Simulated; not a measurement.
# Ta3H8: a closer look at a trial structure, part 2 of 2

The task, for Ta3H8: get its elastic tensor and repeat the electronic structure at other levels of theory.

DFT PBE, scalar-relativistic, plane waves, PAW. Earlier steps stand in the parts before.

## 3. The same geometry with PBEsol

input.yaml reads:

```yaml
crystal:
  lattice:
    - [4.3975279878, 0.0, 0.0]
    - [0.0, 4.3975279878, 0.0]
    - [0.0, 0.0, 4.3975279878]
  atoms:
    - { symbol: Ta, position: [0.5, 0.0, 0.0] }
    - { symbol: Ta, position: [0.0, 0.5, 0.0] }
    - { symbol: Ta, position: [0.0, 0.0, 0.5] }
    - { symbol: H, position: [0.7328214342, 0.7328214342, 0.7328214342] }
    - { symbol: H, position: [0.2671785658, 0.2671785658, 0.7328214342] }
    - { symbol: H, position: [0.2671785658, 0.7328214342, 0.2671785658] }
    - { symbol: H, position: [0.7328214342, 0.2671785658, 0.2671785658] }
    - { symbol: H, position: [0.7328214342, 0.7328214342, 0.2671785658] }
    - { symbol: H, position: [0.2671785658, 0.2671785658, 0.2671785658] }
    - { symbol: H, position: [0.7328214342, 0.2671785658, 0.7328214342] }
    - { symbol: H, position: [0.2671785658, 0.7328214342, 0.7328214342] }
basis:
  ecutwfc: 420
kpoints:
  mp_grid: { grid: [8, 8, 8] }
  band_path:
    path:
      - [[0.0, 0.0, 0.0], [0.0, 0.5, 0.0], [0.5, 0.5, 0.0], [0.0, 0.0, 0.0], [0.5, 0.5, 0.5], [0.0, 0.5, 0.0]]
      - [[0.5, 0.5, 0.5], [0.5, 0.5, 0.0]]
    npoints: 10
hamiltonian:
  xc: pbesol
scf:
  occupations: { method: gaussian, width: 0.1 }
  n_extra_bands: 27
output:
  forces: true
  stress: true
  eigenvalues: true
  populations: true
  dos: { projected: true, de: 0.02, nscf_kmesh: { grid: [10, 10, 10] } }
  bader: false
  write_density: true
  write_potential: true
  elf: true
  volumetric_format: npy
```

Started as:

```sh
> dft run input.yaml --threads 1 --pin off --max-ram 2048MiB --backend cpu --events-out ev --progress --plain --runs-dir out
```

The program printed:

```text
Warning: RAYON_NUM_THREADS=1 ignored (pool sized by the plan → 1); use --threads N
scf.n_extra_bands = 27 over 24 filled bands (N_el = 47.0): the run solves 51 bands
Engine: dft, aarch64-unknown-linux-gnu
Pseudopotentials: kind: paw
Pseudopotential: Ta, paw, valence charge 13, recommended cutoff 420 eV (normal), Ta.paw
Pseudopotential: H, paw, valence charge 1, recommended cutoff 420 eV (normal), H.paw
Functional definition: PBEsol
  exchange = pbesol_x
  correlation = pbesol_c
Crystal: 11 atoms, lattice volume = 85.041 Å³
Basis set: ecut = 420 eV, 1647 PW (Γ), exchange–correlation on 60×60×60 points (8 copies of the dense FFT grid, shifted against one another)
Bands: 51, of which v1, the nominal top of the filled ones, is band 24 counted from 1 (23 counted from 0)
Symmetry: 48 space group operations
Space group: Pm-3m (ITA 221), of the structure as read, at distance tolerance 4.4e-5 Å
k-points: 35 of 512
Non-local potential: Ta, projectors of the file, l = 0: 3, l = 1: 2, l = 2: 2, l = 3: 1
Non-local potential: H, projectors of the file, l = 0: 2, l = 1: 1
PAW form: soft (Blöchl's): semilocal exchange-correlation on the pseudo side does not see the compensation charge
PAW frozen core: Ta, regenerated for the run's functional, and the local potential with it (the file was generated under x = pbe(κ = 0.804, μ = 0.2195149727645171), c = pbe(β = 0.06672455060314922))
PAW one-centre angular grid: Ta, 590 points (default); XC on 64 Gauss nodes
PAW one-centre angular grid: H, 110 points (default); XC on 64 Gauss nodes
Initial density: superposition of atomic densities (neutral atoms: chi_scale 0, normalization atom), corrected by the library's trained network
Initial wavefunctions: pseudopotential atomic-orbital guess
Functional: x = pbesol(κ = 0.804, μ = 0.12345679012345678), c = pbesol(β = 0.046)
SCF iter   1: F=—  HF=-29546.449746 eV  |F-HF|=—  |Δ(HF+E_count)|=         —  Δρ=1.03e-2  dr2=5.78e-2  ethr=1.77e-3  ⟨swp⟩=5.2  Hψ=7689  notcnv=0  defer=320
preconditioner: auto → Kerker (q_TF=auto, 2.472 Å⁻¹)  [metal: Δε(μ)=0.040 eV  Ē_g=13.631 eV  σ=0.100 eV  W_gap=0.22  n_scr=18 (ndim 8)  ℏωp=19.3 eV  f_vac=0.005  D(μ)=4.38/eV (n_scr^D=32)]
SCF iter   2: F=—  HF=-29546.439431 eV  |F-HF|=—  |Δ(HF+E_count)|=   1.03e-2  Δρ=6.17e-3  dr2=2.31e-2  ethr=1.23e-4  ⟨swp⟩=1.0  Hψ=2065  notcnv=0  defer=403
SCF iter   3: F=—  HF=-29546.431850 eV  |F-HF|=—  |Δ(HF+E_count)|=   7.58e-3  Δρ=6.66e-4  dr2=2.90e-4  ethr=4.91e-5  ⟨swp⟩=2.0  Hψ=1477  notcnv=0  defer=403
SCF iter   4: F=—  HF=-29546.431832 eV  |F-HF|=—  |Δ(HF+E_count)|=   1.79e-5  Δρ=1.53e-4  dr2=1.50e-5  ethr=6.16e-7  ⟨swp⟩=2.0  Hψ=1466  notcnv=0  defer=403
SCF iter   5: F=—  HF=-29546.431898 eV  |F-HF|=—  |Δ(HF+E_count)|=   6.59e-5  Δρ=4.33e-5  dr2=2.20e-6  ethr=3.19e-8  ⟨swp⟩=2.0  Hψ=1349  notcnv=0  defer=403
SCF iter   6: F=—  HF=-29546.431899 eV  |F-HF|=—  |Δ(HF+E_count)|=   1.27e-6  Δρ=9.97e-6  dr2=1.60e-7  ethr=4.67e-9  ⟨swp⟩=2.0  Hψ=1356  notcnv=0  defer=403
SCF iter   7: F=-29546.431899 eV  HF=-29546.431899 eV  |F-HF|=4.43e-9  |Δ(HF+E_count)|=   1.25e-7  Δρ=3.14e-6  dr2=2.16e-8  ethr=2.13e-10  ⟨swp⟩=16.1  Hψ=12409  notcnv=0
SCF 1 converged in 7 iterations: F = -29546.431899 eV  dr2 = 2.16e-8
NSCF: frozen V_eff on 62 k-points
NSCF: frozen V_eff on 56 k-points
SCF converged after 7 iterations
Free energy (F): -29546.431899 eV
Harris-Foulkes:  -29546.431899 eV  (|F-HF|=4.43e-9)
Internal energy: -29546.409912 eV  (E = F + TS)
E sigma→0 (E₀):  -29546.420906 eV
Entropy (-TS):   -0.021987 eV (-1.999 meV/atom)
Fermi energy:    13.209371 eV
--- Per-component energies (eV) ---
  E_band       = -543.653187
  E_kinetic    = 1208.957924
  E_local      = -2502.881476  (includes V_loc(G=0)·N_el)
  E_nonlocal   = 61.673391
  E_hartree    = 873.070664
  E_xc         = -723.429970
  E_vxc        = -705.985564  (∫ρ·V_xc dr)
  E_paw        = -24821.863693  (= ΣΔE_a)
  E_vpaw       = -351.544016  (= ΣTr[D̂ρ^β])
  E_aug_tail   = -0.009568  (compensation charges beyond the density's cutoff)
  E_ewald      = -3642.568124
  E_core_change = 0.640939  (= ΣΔE_core)
  E_smearing   = -0.021987  (= −TS)
  E_closure    = -0.000000  (closes the sum)
  Σ components = -29546.431899   (vs F -29546.431899, Δ=0.00e0)
--- Forces (eV/Å), atoms counted from 1 ---
  atom   1  Ta    -0.00000000    -0.00000000     0.00000000
  atom   2  Ta     0.00000000    -0.00000000    -0.00000000
  atom   3  Ta     0.00000000    -0.00000000    -0.00000000
  atom   4  H     -0.00247971    -0.00247971    -0.00247971
  atom   5  H      0.00247971     0.00247971    -0.00247971
  atom   6  H      0.00247971    -0.00247971     0.00247971
  atom   7  H     -0.00247971     0.00247971     0.00247971
  atom   8  H     -0.00247971    -0.00247971     0.00247971
  atom   9  H      0.00247971     0.00247971     0.00247971
  atom  10  H     -0.00247971     0.00247971    -0.00247971
  atom  11  H      0.00247971    -0.00247971    -0.00247971
  max |Σ_I F_I| component: 2.17e-18 eV/Å
--- Stress (GPa, compression-positive) ---
       -4.567215      -0.000000      -0.000000
       -0.000000      -4.567215       0.000000
       -0.000000       0.000000      -4.567215
  P = ⅓ Tr σ = -4.5672 GPa (-45.672 kbar)
--- Band table (eV; the first three rows and the last of 35) ---
  k-point 0: bands = ["-55.4761", "-55.4211", "-55.4211", "-22.2974", "-22.2974", "-22.2974", "-21.9211", "-21.9211", "-21.9211", "-21.7715", "-21.7715", "-21.7715", "1.5672", "6.3424", "6.3424", "6.3424", "8.1061", "8.2306", "8.2306", "8.2306", "9.5355", "9.5355", "13.1392", "13.1392", "13.1392", "13.5773", "15.7780", "15.7780", "17.1349", "17.2773", "17.2773", "17.2773", "20.1199", "20.4767", "20.4767", "20.4767", "20.7734", "20.7734", "21.6558", "21.6558", "21.6558", "23.4150", "23.4150", "23.4150", "27.1855", "28.4298", "28.4298", "28.4298", "28.7258", "28.7258", "29.6911"]
  k-point 1: bands = ["-55.4742", "-55.4230", "-55.4211", "-22.2858", "-22.2858", "-22.2793", "-21.9259", "-21.9259", "-21.9222", "-21.7936", "-21.7792", "-21.7792", "1.7229", "6.3653", "6.3653", "6.4416", "7.4039", "8.1882", "8.1882", "8.4030", "9.7099", "10.0609", "11.8577", "13.2343", "13.2343", "14.9975", "15.4503", "15.7655", "16.7609", "16.9957", "16.9957", "17.2786", "19.0101", "20.4114", "20.6485", "20.6485", "20.6606", "21.5078", "21.5078", "21.8761", "22.2049", "23.2094", "23.9873", "23.9873", "26.0979", "28.4932", "28.5477", "28.5477", "29.3690", "29.6282", "30.0196"]
  k-point 2: bands = ["-55.4691", "-55.4281", "-55.4211", "-22.2546", "-22.2546", "-22.2271", "-21.9412", "-21.9412", "-21.9248", "-21.8557", "-21.7970", "-21.7970", "2.1783", "6.2526", "6.4220", "6.4220", "6.7294", "8.0923", "8.0923", "8.7699", "10.2125", "10.5672", "10.8455", "13.4393", "13.4393", "14.5650", "15.4369", "16.0703", "16.5643", "16.5643", "16.6968", "17.2819", "17.9351", "20.0455", "20.0455", "20.0494", "21.5738", "21.9865", "22.4063", "22.4063", "22.5862", "23.5282", "25.0951", "25.0951", "25.2084", "28.0056", "28.7593", "28.7593", "30.2525", "30.9899", "31.0410"]
  k-point 34: bands = ["-55.4393", "-55.4393", "-55.4393", "-22.4836", "-22.2077", "-22.2077", "-22.2077", "-21.8194", "-21.8194", "-21.7572", "-21.7572", "-21.7572", "4.4839", "4.9925", "4.9925", "4.9925", "8.0859", "8.0859", "8.0859", "8.8506", "11.9809", "11.9809", "11.9809", "13.2951", "13.2951", "13.2951", "14.2962", "14.2962", "16.9245", "16.9245", "16.9245", "18.4398", "18.9475", "18.9475", "18.9475", "19.1663", "20.0683", "20.0683", "20.0683", "25.1562", "25.1562", "25.1562", "25.8629", "25.8629", "25.8629", "26.6940", "26.6940", "27.7894", "28.5726", "28.5726", "28.5726"]
--- Löwdin populations: 11 sites ---
  site symbol       q [e]
     0     Ta     12.5946
     1     Ta     12.5946
     2     Ta     12.5946
     3      H      1.1227
     4      H      1.1227
     5      H      1.1227
     6      H      1.1227
     7      H      1.1227
     8      H      1.1227
     9      H      1.1227
    10      H      1.1227
  spilling = 0.004986 (of n_electrons = 47.000000)
```

Run time: 28 s. Hardware: 1 thread of Arm Neoverse V1, shared host; peak memory 0.41 GiB.

By site:

| atom | Löwdin electrons |
| --- | --- |
| Ta1 | 12.59 |
| Ta2 | 12.59 |
| Ta3 | 12.59 |
| H4 | 1.12 |
| H5 | 1.12 |
| H6 | 1.12 |
| H7 | 1.12 |
| H8 | 1.12 |
| H9 | 1.12 |
| H10 | 1.12 |
| H11 | 1.12 |

The Löwdin counts miss 0.23 of the 47 electrons, which the atomic orbitals do not span, so they are no charges.

From bands.tsv, the levels nearest the Fermi level at the path's corners, in eV from the Fermi level:

```tsv
point	band 21	band 22	band 23	band 24	band 25	band 26	band 27	band 28
Γ	-3.67	-3.67	-0.07	-0.07	-0.07	0.37	2.57	2.57
X	-3.75	-1.77	-1.23	-0.35	0.42	0.42	0.42	2.77
M	-2.06	-2.06	-1.18	0.32	0.32	0.38	1.03	1.03
Γ	-3.67	-3.67	-0.07	-0.07	-0.07	0.37	2.57	2.57
R	-1.23	-1.23	-1.23	0.09	0.09	0.09	1.09	1.09
X	-3.75	-1.77	-1.23	-0.35	0.42	0.42	0.42	2.77
R	-1.23	-1.23	-1.23	0.09	0.09	0.09	1.09	1.09
M	-2.06	-2.06	-1.18	0.32	0.32	0.38	1.03	1.03
```

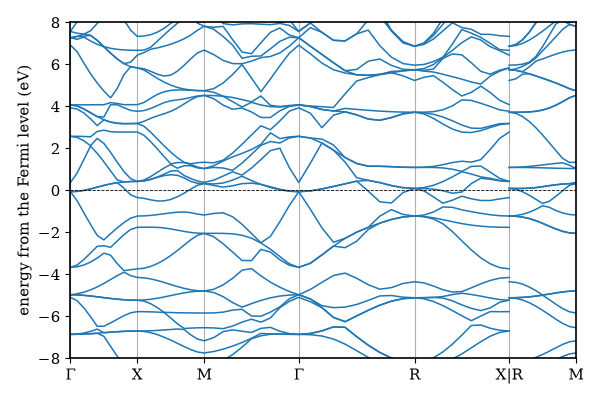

Bands along the path. Deeper bands lie below the window drawn.

Counts of states by energy window (eV from the Fermi level), total and by projection:

```csv
from,to,total,Ta 6s,Ta 5d,H 1s
-8,-7,2.33,0.22,0.89,1.14
-7,-6,3.64,0.16,1.66,1.73
-6,-5,4.32,0.08,1.72,2.36
-5,-4,2.00,0.01,0.90,1.02
-4,-3,1.14,0.02,0.88,0.23
-3,-2,1.96,0.03,1.67,0.22
-2,-1,2.89,0.01,2.66,0.15
-1,0,1.31,0.01,1.23,0.05
0,1,4.80,0.08,4.49,0.14
1,2,3.81,0.06,3.44,0.15
2,3,1.79,0.01,1.55,0.16
3,4,3.04,0.13,2.28,0.45
4,5,3.57,0.48,1.89,0.76
5,6,3.04,0.60,1.12,0.79
```

A further 27 or so states lie below the table's range.

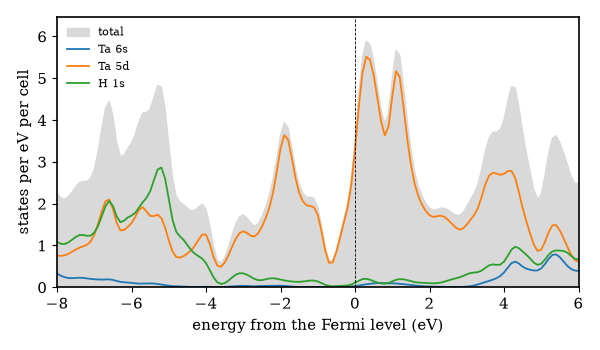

Total and projected density of states, smoothed over about 0.40 eV.

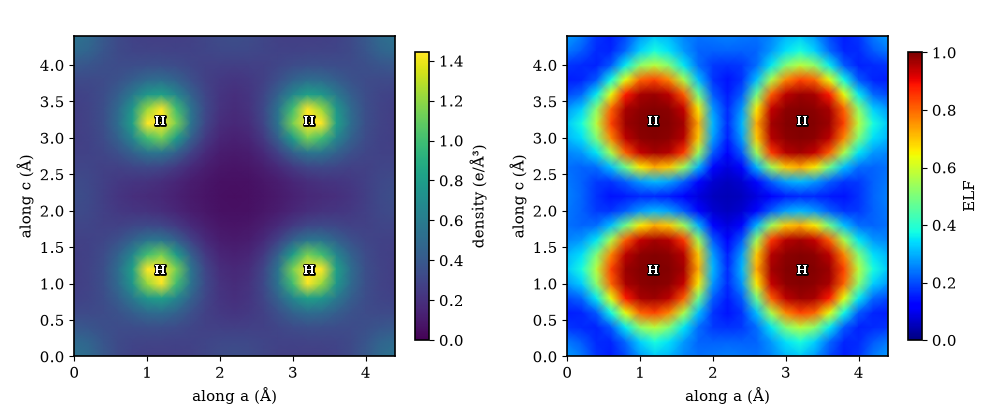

Density (left) and ELF (right) in a lattice plane of the grid's cell (edges 4.40 and 4.40 Å, at 0.267 of the third edge), which holds H. Only atoms in the plane are labelled; the density scale stops at 1.44 e/Å³. Both are smooth fields of the valence electrons: close to the nuclei they are not physical.

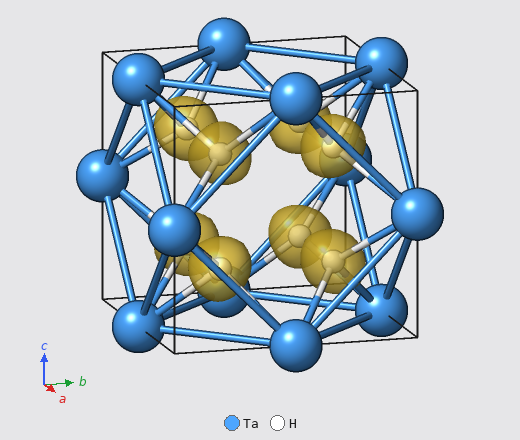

Surface of ELF = 0.85, drawn in one cell.

The highest ELF values outside the cores: 1.00 at H.

## 4. The levels side by side

```
 level  gap (eV)  pressure (GPa)  CPU time  against the first
   PBE      0.00             0.0      29 s                × 1
PBEsol      0.00            -4.6      28 s             × 0.96
```

All at the geometry relaxed with the first.

## 5. Summary of results

This closing draws on all 2 parts.

```
                          quantity                 value
                      gap (PBEsol)          none (metal)
states at the Fermi level (PBEsol)  2.65 per eV per cell
```

**Reading.** All levels find a metal. At this fixed cell PBEsol gives -4.6 GPa, so it would relax to a smaller volume. These runs have no spin-orbit coupling; with Ta it would split and shift bands.
